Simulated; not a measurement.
BNH₄SCl₂: several calculations on one system

### Relaxation

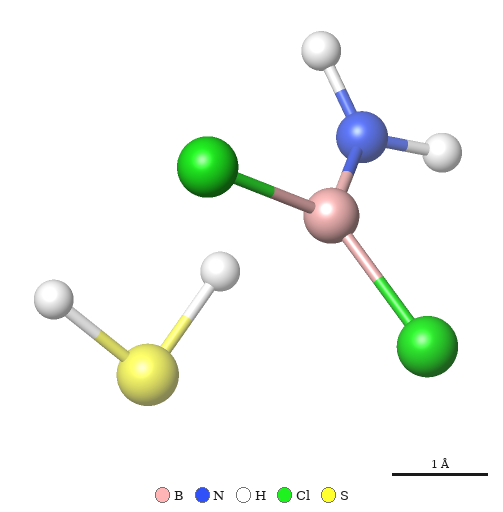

Starting structure of BNH$_{4}$SCl$_{2}$. Style: ball-and-stick. Shown from a free direction.

The run was meant to prepare an end point of a later path (reaction) calculation, from a guessed geometry; whether the relaxed structure still is that end point isn't judged here.

Computed with an electronic-structure code, RKS PBE0-D4/def2-SVP.

The input:
```yaml
crystal:
  periodic: [false, false, false]
  atoms:
    - { symbol: B, position_ang: [0.02832, -0.178225, 0.241842] }
    - { symbol: "N", position_ang: [0.032759, -0.308074, 1.706162] }
    - { symbol: H, position_ang: [-0.762756, -0.706497, 2.187441] }
    - { symbol: H, position_ang: [0.899325, -0.291273, 2.226929] }
    - { symbol: Cl, position_ang: [1.528494, 0.154076, -0.605661] }
    - { symbol: Cl, position_ang: [-1.458646, -0.520268, -0.640014] }
    - { symbol: S, position_ang: [-0.693181, 2.822381, 0.541015] }
    - { symbol: H, position_ang: [-1.980258, 2.45635, 0.373398] }
    - { symbol: H, position_ang: [-0.507356, 1.881731, 1.530788] }
basis:
  gaussian: { orbitals: def2-SVP }
hamiltonian:
  xc: pbe0
  dispersion: d4
relax:
  f_tol: 0.03
  max_steps: 50
```

Run as
```bash
dft run input.yaml --threads 2 --pin off --max-ram 3072MiB --backend cpu --events-out ev --progress --plain --runs-dir out
```

Where does the relaxation end?

The energy falls by 4.85 kcal/mol in 14 accepted moves (17 points after the start). The largest force component goes from 2.4 to 0.024 eV/Å. The line search rejected the trial steps at points 8, 10, 13 of the run, counted from 0. The forces were under the threshold at step 11 (counted from 0), but the run went on from there. The atom that moves furthest after the best rigid fit is S7 (0.57 Å). By element the largest moves are S 0.57 Å, H 0.36 Å, Cl 0.24 Å, B 0.16 Å, N 0.14 Å. Some distances before and after: B1–N2 1.470 → 1.391 Å, S7–H9 1.378 → 1.350 Å, B1–Cl6 1.762 → 1.769 Å, B1–Cl5 1.755 → 1.759 Å. The run took 50 s on 2 threads of Arm Neoverse V2, on a shared host, peak memory 0.23 GiB.

Step by step:

```
step  E − E(0), kcal/mol  largest force component, eV/Å      note
   0                0.00                         2.4257          
   1               -3.12                         1.2568          
   2               -4.16                         0.5176          
   3               -4.38                         0.3432          
   4               -4.56                         0.1575          
   5               -4.68                         0.1072          
   6               -4.73                         0.1106          
   7               -4.74                         0.1254          
   8               -4.05                         0.8657  rejected
   9               -4.79                         0.0375          
  10               -4.79                         0.1705  rejected
  11               -4.81                         0.0158          
  12               -4.83                         0.0530          
  13               -4.82                         0.1323  rejected
  14               -4.83                         0.0279          
  15               -4.84                         0.0350          
  16               -4.85                         0.0344          
  17               -4.85                         0.0241
```

Final geometry:

```xyz
9

B     0.0707   -0.3349    0.2508
N     0.0987   -0.4164    1.6392
H    -0.7283   -0.6167    2.1865
H     0.9614   -0.3617    2.1650
Cl    1.5520   -0.0776   -0.6625
Cl   -1.4694   -0.4948   -0.6055
S    -1.0193    3.1557    0.8705
H    -1.7728    2.3449    0.0974
H    -0.6064    2.1117    1.6205
```

The end point in the same view:

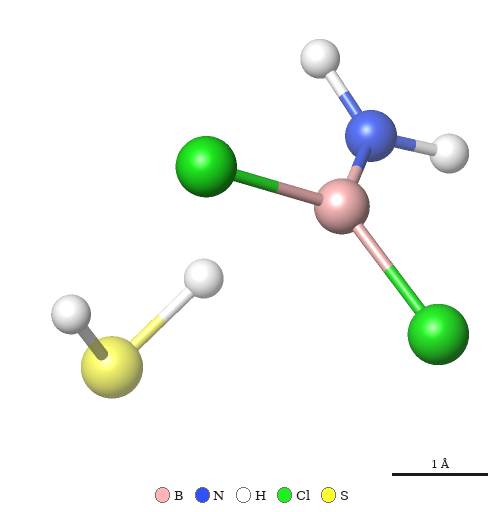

Limits of the set-up: the start holds two separate molecules, 2.3 Å apart at their closest, whose relative position is a soft coordinate.

### Relaxation

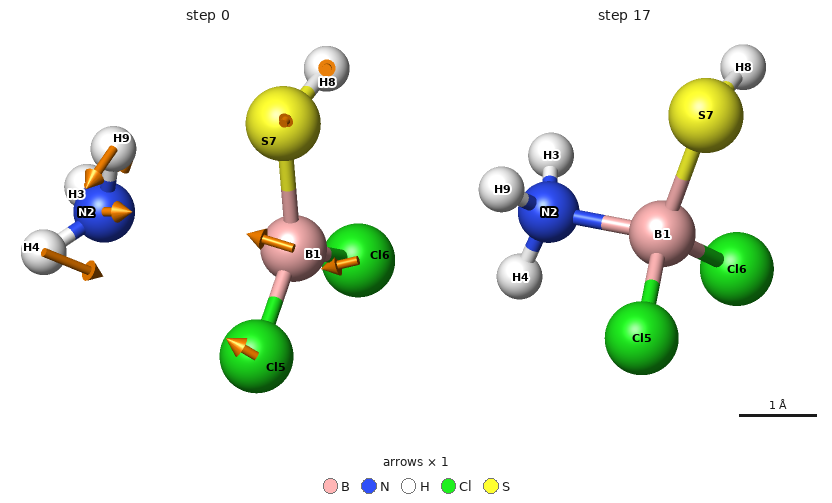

The structure of BNH₄SCl₂ before (left) and after (right) a relaxation, at one scale. The orange arrows give the displacements, at their true length.

A ball-and-stick model, seen at a tilt.

The run was meant to prepare an end point of a later path (reaction) calculation, from a guessed geometry; whether the relaxed structure still is that end point isn't judged here.

All numbers below come from RKS PBE0-D4/def2-SVP. Set-up: no spin polarisation; force threshold 0.03 eV/Å; at most 50 steps.

Question: Summarise the run.

Answer: The energy falls by 0.934 eV in 14 accepted moves (17 points after the start). The largest force component goes from 0.78 to 0.004 eV/Å. The line search rejected the trial steps at points 5, 11, 13 of the run, counted from 0. The forces were under the threshold at step 12 (counted from 0), but the run went on from there. The atom that moves furthest after the best rigid fit is H4 (0.99 Å). By element the largest moves are H 0.99 Å, B 0.68 Å, Cl 0.53 Å, N 0.46 Å, S 0.21 Å. Some distances before and after: B1–N2 2.741 → 1.630 Å, B1–Cl5 1.752 → 1.836 Å, B1–S7 1.861 → 1.884 Å, N2–H9 1.036 → 1.023 Å. New bonds form, among them: B1–N2 (2.74 → 1.63 Å). Bond angles that change, for instance: Cl5–B1–Cl6 120.9° → 114.4°, Cl5–B1–S7 116.6° → 110.5°, Cl6–B1–S7 121.5° → 115.6°.

Limits of the set-up: the start holds two separate molecules, 2.6 Å apart at their closest, whose relative position is a soft coordinate.

### Path

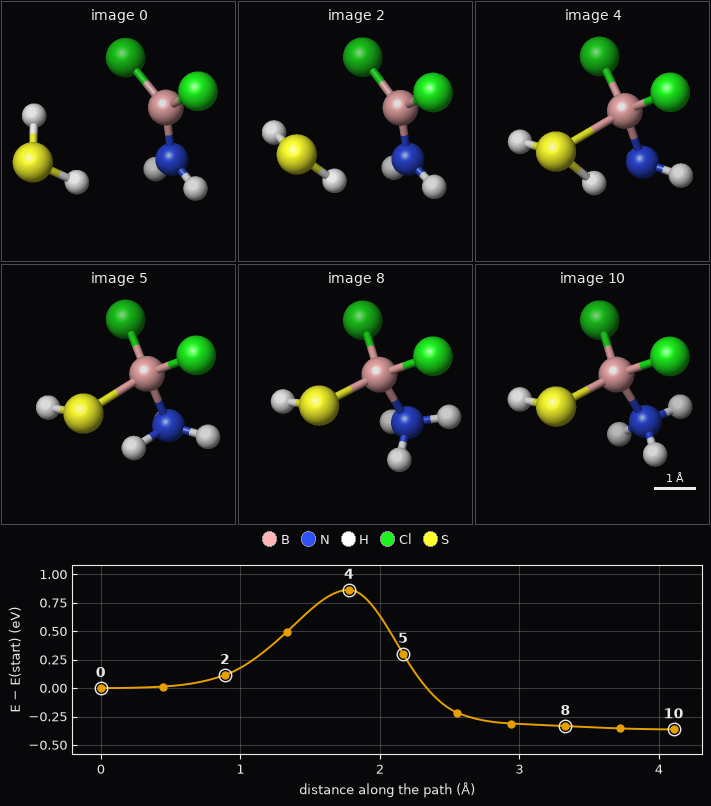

A nudged-elastic-band calculation for BNH4SCl2, made up at the start of BNH₂Cl₂ and H2S. Images are numbered from 0 (start) to 10 (end). The picture is a ball-and-stick view, seen at a tilt.

The calculation used an electronic-structure code, RKS PBE0-D4/def2-SVP. Settings: 9 movable images; climbing image; force threshold 0.03 eV/Å; iteration limit 60; starting path through a guess of the saddle point.

### Read off the barrier and say what moves.

The highest point, image 4, lies 0.86 eV above the start and 1.23 eV above the end; the end is at −0.36 eV relative to the start. Breaking: H–S (1.35 → 2.95 Å). Forming: B–S (3.71 → 1.88 Å), H–N (2.62 → 1.02 Å). The band converged in 17 iterations. The largest component of the band force went from 16 to 0.015 eV/Å. The climbing image converged on the top of the path. Its vibrational analysis gives one imaginary mode (953i cm⁻¹), as a transition state must have.

Limits of the set-up: the start holds two separate molecules, 2.6 Å apart at their closest, whose relative position is a soft coordinate.
